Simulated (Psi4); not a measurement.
SiPH3F (charge −1): single-point calculation

The run: single-point calculation of SiPH3F, charge −1, SMILES F[SiH-]P. Method and program: QCISD(T)/6-31+G*, RHF (Psi4 1.11).

The geometry comes from this level: GFN2-xTB.

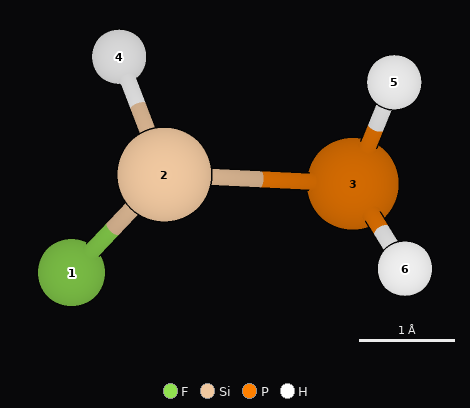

Figure 1. The structure as given in the input (ball-and-stick view, seen on its broad side; atoms are numbered from 1 in the order of the input). Bond lengths as drawn: F–Si 1.69 Å, H–P 1.37 to 1.38 Å, H–Si 1.51 Å and P–Si 2.25 Å.

**Input (fh3psi.inp)**
```
memory 1600 MB

molecule {
  -1 1
  F     -1.456900    -1.503930     0.661640
  Si    -0.794380    -0.477720    -0.510070
  P      0.796600     0.637220     0.633420
  H      0.142930    -1.538260    -1.038220
  H      1.290210     1.120130    -0.555580
  H      0.021550     1.762560     0.808810
  no_reorient
  no_com
}

set {
  reference     rhf
  scf_type      pk
  freeze_core   true
  diis_max_vecs 3
}

e, wfn = energy('qcisd(t)/6-31+G*', return_wfn=True)
```

Machine: 1 thread of Intel Xeon (Granite Rapids), 16 GiB of memory available, shared host.

Launched with:
```bash
psi4 fh3psi.inp fh3psi.out -n 1
```

**Log**
```
Psi4 1.11 release

   => Loading Basis Set <=

    Name: 6-31+G*
    Role: ORBITAL
    Keyword: BASIS

         ---------------------------------------------------------
                                   SCF
                              RHF Reference
                        1 Threads,   1525 MiB Core
         ---------------------------------------------------------

  ==> Geometry <==

    Molecular point group: c1
    Full point group: C1

    Geometry (in Angstrom), charge = -1, multiplicity = 1:

       Center              X                  Y                   Z               Mass
    ------------   -----------------  -----------------  -----------------  -----------------
         F           -1.456900000000    -1.503930000000     0.661640000000    18.998403162730
         SI          -0.794380000000    -0.477720000000    -0.510070000000    27.976926534650
         P            0.796600000000     0.637220000000     0.633420000000    30.973761998420
         H            0.142930000000    -1.538260000000    -1.038220000000     1.007825032230
         H            1.290210000000     1.120130000000    -0.555580000000     1.007825032230
         H            0.021550000000     1.762560000000     0.808810000000     1.007825032230

  Running in c1 symmetry.

  Rotational constants: A =      0.49369  B =      0.11379  C =      0.09691 [cm^-1]
  Rotational constants: A =  14800.47762  B =   3411.19683  C =   2905.26995 [MHz]
  Nuclear repulsion =  141.611045252067555

  Charge       = -1
  Multiplicity = 1
  Electrons    = 42
  Nalpha       = 21
  Nbeta        = 21

  ==> Algorithm <==

  SCF Algorithm Type is PK.
  DIIS enabled.
  MOM disabled.
  Fractional occupation disabled.
  Guess Type is SAD.
  Energy threshold   = 1.00e-08
  Density threshold  = 1.00e-08
  Integral threshold = 1.00e-12

  ==> Primary Basis <==

  Basis Set: 6-31+G*
    Blend: 6-31+G*
    Number of shells: 34
    Number of basis functions: 71
    Number of Cartesian functions: 71
    Spherical Harmonics?: false
    Max angular momentum: 2

  ==> Integral Setup <==

  Using in-core PK algorithm.
   Calculation information:
      Number of atoms:                   6
      Number of AO shells:              34
      Number of primitives:             87
      Number of atomic orbitals:        71
      Number of basis functions:        71

      Integral cutoff                 1.00e-12
      Number of threads:                 1

  Performing in-core PK
  Using 6535692 doubles for integral storage.
  We computed 168265 shell quartets total.
  Whereas there are 177310 unique shell quartets.

  ==> DiskJK: Disk-Based J/K Matrices <==

    J tasked:                  Yes
    K tasked:                  Yes
    wK tasked:                  No
    Memory [MiB]:             1144
    Schwarz Cutoff:          1E-12

  Minimum eigenvalue in the overlap matrix is 1.4080493404E-03.
  Reciprocal condition number of the overlap matrix is 1.8920668863E-04.
    Using symmetric orthogonalization.

  ==> Pre-Iterations <==

  SCF Guess: Superposition of Atomic Densities via on-the-fly atomic UHF (no occupation information).

   -------------------------
    Irrep   Nso     Nmo
   -------------------------
     A         71      71
   -------------------------
    Total      71      71
   -------------------------

  ==> Iterations <==

                        Total Energy        Delta E     RMS |[F,P]|

   @RHF iter SAD:  -730.04863268082647   -7.30049e+02   0.00000e+00
   @RHF iter   1:  -730.76901225348922   -7.20380e-01   5.59106e-03 ADIIS/DIIS
   @RHF iter   2:  -730.84331996037315   -7.43077e-02   3.52245e-03 ADIIS/DIIS
   @RHF iter   3:  -730.86375758854399   -2.04376e-02   5.03110e-04 ADIIS/DIIS
   @RHF iter   4:  -730.86507069105483   -1.31310e-03   1.54525e-04 ADIIS/DIIS
   @RHF iter   5:  -730.86525100477775   -1.80314e-04   5.58392e-05 DIIS
   @RHF iter   6:  -730.86528329534622   -3.22906e-05   1.76827e-05 DIIS
   @RHF iter   7:  -730.86528564285311   -2.34751e-06   1.02897e-05 DIIS
   @RHF iter   8:  -730.86528620617196   -5.63319e-07   3.85255e-06 DIIS
   @RHF iter   9:  -730.86528642186192   -2.15690e-07   1.31408e-06 DIIS
   @RHF iter  10:  -730.86528644556768   -2.37058e-08   4.43163e-07 DIIS
   @RHF iter  11:  -730.86528644841133   -2.84365e-09   1.76447e-07 DIIS
   @RHF iter  12:  -730.86528644864654   -2.35218e-10   1.03496e-07 DIIS
   @RHF iter  13:  -730.86528644869850   -5.19549e-11   3.30421e-08 DIIS
   @RHF iter  14:  -730.86528644870873   -1.02318e-11   9.75945e-09 DIIS
  Energy and wave function converged.

  ==> Post-Iterations <==

    Orbital Energies [Eh]
    ---------------------

    Doubly Occupied:

       1A    -79.735465     2A    -68.577843     3A    -26.070328
       4A     -7.292473     5A     -5.928595     6A     -5.187236
       7A     -5.186244     8A     -5.184904     9A     -4.033595
      10A     -4.032703    11A     -4.031088    12A     -1.346977
      13A     -0.687174    14A     -0.520978    15A     -0.438190
      16A     -0.433235    17A     -0.375393    18A     -0.347026
      19A     -0.249695    20A     -0.207979    21A     -0.077310

    Virtual:

      22A      0.188269    23A      0.212244    24A      0.217006
      25A      0.224253    26A      0.231394    27A      0.236655
      28A      0.248934    29A      0.294183    30A      0.337109
      31A      0.353040    32A      0.367360    33A      0.453705
      34A      0.492684    35A      0.522265    36A      0.556663
      37A      0.562755    38A      0.669114    39A      0.691782
      40A      0.698893    41A      0.740972    42A      0.753375
      43A      0.764373    44A      0.782374    45A      0.839706
      46A      0.919797    47A      0.973814    48A      1.020698
      49A      1.057969    50A      1.075979    51A      1.098624
      52A      1.101313    53A      1.221682    54A      1.243275
      55A      1.269793    56A      1.449581    57A      1.614905
      58A      1.673564    59A      1.702842    60A      2.073326
      61A      2.096993    62A      2.130368    63A      2.348596
      64A      2.360117    65A      2.490582    66A      2.498228
      67A      2.536147    68A      3.213448    69A      3.541324
      70A      3.995464    71A      5.926571

    Final Occupation by Irrep:
              A
    DOCC [    21 ]
    NA   [    21 ]
    NB   [    21 ]

  @RHF Final Energy:  -730.86528644870873

   => Energetics <=

    Nuclear Repulsion Energy =            141.6110452520675551
    One-Electron Energy =               -1305.0637998248439544
    Two-Electron Energy =                 432.5874681240678683
    Total Energy =                       -730.8652864487086163

Computation Completed

Properties will be evaluated at   0.000000,   0.000000,   0.000000 [a0]

Properties computed using the SCF density matrix

 Multipole Moments:

 ------------------------------------------------------------------------------------
     Multipole            Electronic (a.u.)      Nuclear  (a.u.)        Total (a.u.)
 ------------------------------------------------------------------------------------

 L = 1.  Multiply by 2.5417464519 to convert [e a0] to [Debye]
 Dipole X            :         21.6144847          -20.4652237            1.1492610
 Dipole Y            :         18.4493758          -17.6136081            0.8357677
 Dipole Z            :        -14.1917219           14.2298078            0.0380859
 Magnitude           :                                                    1.4215340

 ------------------------------------------------------------------------------------

	total time  =          0 seconds =       0.00 minutes
 MINTS: Wrapper to libmints.

   Calculation information:
      Number of threads:                 1
      Number of atoms:                   6
      Number of AO shells:              34
      Number of SO shells:              34
      Number of primitives:             87
      Number of atomic orbitals:        71
      Number of basis functions:        71

      Number of irreps:                  1
      Integral cutoff                 1.00e-12
      Number of functions per irrep: [  71 ]

 OEINTS: Overlap, kinetic, potential, dipole, and quadrupole integrals
         stored in file 35.

      Computing two-electron integrals...done
      Computed 3070657 non-zero two-electron integrals.
        Stored in file 33.

        ==> Transform all two-electron integrals <==

	Presorting SO-basis two-electron integrals.
	Sorting File: SO Ints (nn|nn) nbuckets = 1
	Constructing frozen core operators
	Starting first half-transformation.
	Sorting half-transformed integrals.
	First half integral transformation complete.
	Starting second half-transformation.
	Two-electron integral transformation complete.

	total time  =          1 seconds =       0.02 minutes

        **********************************************************
        *                                                        *
        *                   CCSD Integral Sort                   *
        *                                                        *
        **********************************************************

        CC integral sort will use                     74.42 mb

        Number of (ab|cd) temporary files:                2
        Number of (ab|ci) temporary files:                3
        Starting temporary file number:                 270

        Initial sort........done.

        Sort (IJ|KL)........done.
        Sort (IJ|KA) 1/2....done.
        Sort (IJ|KA) 2/2....done.
        Sort (IA|JB)........done.
        Sort (IJ|AB)........done.
        Sort (IA|BC) 1/3....done.
        Sort (IA|BC) 2/3....done.
        Sort (IA|BC) 3/3....done.
        Sort (AB|CD) 1/2....done.
        Sort (AB|CD) 2/2....done.

	total time  =          0 seconds =       0.00 minutes

        *****************************************************
        *                                                   *
        *                       QCISD                       *
        *                                                   *
        *****************************************************

  ==> Input parameters <==

        Freeze core orbitals?                 yes
        Use frozen natural orbitals?           no
        r_convergence:                  1.000e-07
        e_convergence:                  1.000e-06
        Number of DIIS vectors:                 3
        Number of frozen core orbitals:        11
        Number of active occupied orbitals:    10
        Number of active virtual orbitals:     50
        Number of frozen virtual orbitals:      0

  ==> Memory <==

        available memory =                           1525.88 mb
        minimum memory requirements for QCISD =         5.78 mb
        (T) algorithm:                                  4.24 mb (low-memory)
        memory requirements for QCISD(T) =              4.24 mb

  ==> Define tiling <==

        v(ab,cd) diagrams will be evaluated in   1 blocks.
        v(ab,ci) diagrams will be evaluated in   1 blocks over ov2.
        v(ab,ci) diagrams will be evaluated in   1 blocks over ov.

  Allocate cpu memory (    18.18 mb).....done.
  Initialize cpu memory..................done.

  ==> MP4(SDQ) <==

        1st-order doubles amplitudes...............done.
        MP2 energy.................................done.
        MP3 energy.................................done.
        2nd-order singles and doubles amplitudes...done.
        MP4(SD)....................................done.
        MP4(Q).....................................done.

  Begin singles and doubles quadratic ci iterations

   Iter  DIIS          Energy       d(Energy)          |d(T)|     time
      0   0 1   -0.4038658163   -0.4038658163    0.0267035055        0
      1   1 1   -0.4050156929   -0.0011498766    0.0130424618        0
      2   2 1   -0.4066985686   -0.0016828757    0.0059252120        0
      3   3 1   -0.4074344796   -0.0007359110    0.0033906930        0
      4   3 2   -0.4073797663    0.0000547133    0.0008288161        0
      5   3 3   -0.4073801469   -0.0000003806    0.0005128488        0
      6   3 1   -0.4073511929    0.0000289539    0.0002754759        0
      7   3 2   -0.4073452606    0.0000059324    0.0001126876        0
      8   3 3   -0.4073413307    0.0000039299    0.0000623401        0
      9   3 1   -0.4073393548    0.0000019759    0.0000354272        0
     10   3 2   -0.4073392141    0.0000001406    0.0000142372        1
     11   3 3   -0.4073391228    0.0000000913    0.0000087893        0
     12   3 1   -0.4073390927    0.0000000301    0.0000050352        0
     13   3 2   -0.4073390917    0.0000000010    0.0000029336        0
     14   3 3   -0.4073390907    0.0000000010    0.0000018211        0
     15   3 1   -0.4073390940   -0.0000000033    0.0000010860        0
     16   3 2   -0.4073390965   -0.0000000025    0.0000005599        0
     17   3 3   -0.4073390994   -0.0000000029    0.0000003313        0
     18   3 1   -0.4073391019   -0.0000000025    0.0000002003        0
     19   3 2   -0.4073391028   -0.0000000009    0.0000001135        0
     20   3 3   -0.4073391036   -0.0000000008    0.0000000713        0

  QCISD iterations converged!

        T1 diagnostic:                         0.015946371405
        D1 diagnostic:                         0.035760149414

        OS MP2 correlation energy:            -0.280517490505
        SS MP2 correlation energy:            -0.090276744691
        MP2 correlation energy:               -0.370794235196
      * MP2 total energy:                   -731.236080683905

        OS MP2.5 correlation energy:          -0.294648598353
        SS MP2.5 correlation energy:          -0.087665796993
        MP2.5 correlation energy:             -0.382314395347
      * MP2.5 total energy:                 -731.247600844055

        OS MP3 correlation energy:            -0.308779706201
        SS MP3 correlation energy:            -0.085054849296
        MP3 correlation energy:               -0.393834555497
      * MP3 total energy:                   -731.259121004206

        OS MP4(SDQ) correlation energy:       -0.320517868061
        SS MP4(SDQ) correlation energy:       -0.082100131791
        MP4(SDQ) correlation energy:          -0.405883753037
      * MP4(SDQ) total energy:              -731.271170201745

        OS QCISD correlation energy:          -0.323059255897
        SS QCISD correlation energy:          -0.084279847737
        QCISD correlation energy:             -0.407339103634
      * QCISD total energy:                 -731.272625552343

  Total time for QCISD iterations:       0.82 s (user)
                                         0.45 s (system)
                                            1 s (total)

  Time per iteration:                    0.04 s (user)
                                         0.02 s (system)
                                         0.05 s (total)

	total time  =          1 seconds =       0.02 minutes

        ==> Resort (ov|vv) integrals for low-memory (T) computation <==

        *******************************************************
        *                                                     *
        *                     QCISD(T)                        *
        *                                                     *
        *******************************************************

        Using low-memory algorithm.

        num_threads:                      1
        available memory:        1525.88 mb
        memory requirements:        4.24 mb

        Number of abc combinations: 22100

        Computing (T) correction...

        % complete  total time
              10.0         0 s
              20.0         0 s
              30.0         0 s
              40.0         0 s
              50.0         1 s
              60.0         1 s
              70.0         1 s
              80.0         1 s
              90.0         1 s

        (T) energy                             -0.009551441122

        QCISD(T) correlation energy            -0.416890544756
      * QCISD(T) total energy                -731.282176993465

	total time  =          1 seconds =       0.02 minutes

    Psi4 run time: 0:00:04.47
```

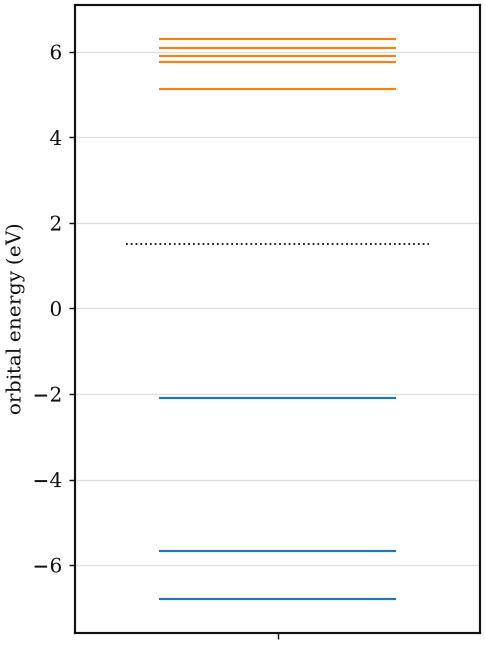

Figure 2. Orbital energies near the frontier (SCF reference); the dotted line parts filled from empty levels, and levels within 0.02 eV of each other stand side by side. Highest filled −2.10 eV, lowest empty 5.12 eV, 7.22 eV apart.

**Results in brief**

```json
{"quantity": "outcome", "value": "converged"}
{"quantity": "total energy", "value": "−731.282177 hartree"}
{"quantity": "SCF energy", "value": "−730.865286 hartree"}
{"quantity": "MP2 energy", "value": "−731.236081 hartree"}
{"quantity": "correlation energy", "value": "−0.416891 hartree"}
{"quantity": "basis functions", "value": "71"}
{"quantity": "T1 diagnostic", "value": "0.016"}
{"quantity": "HOMO of the SCF reference", "value": "−2.10 eV"}
{"quantity": "LUMO of the SCF reference", "value": "5.12 eV"}
{"quantity": "wall time", "value": "5.4 s"}
{"quantity": "peak memory", "value": "0.35 GiB"}
```

**Notes**

Settings chosen away from the usual ones: diis_max_vecs set to 3.
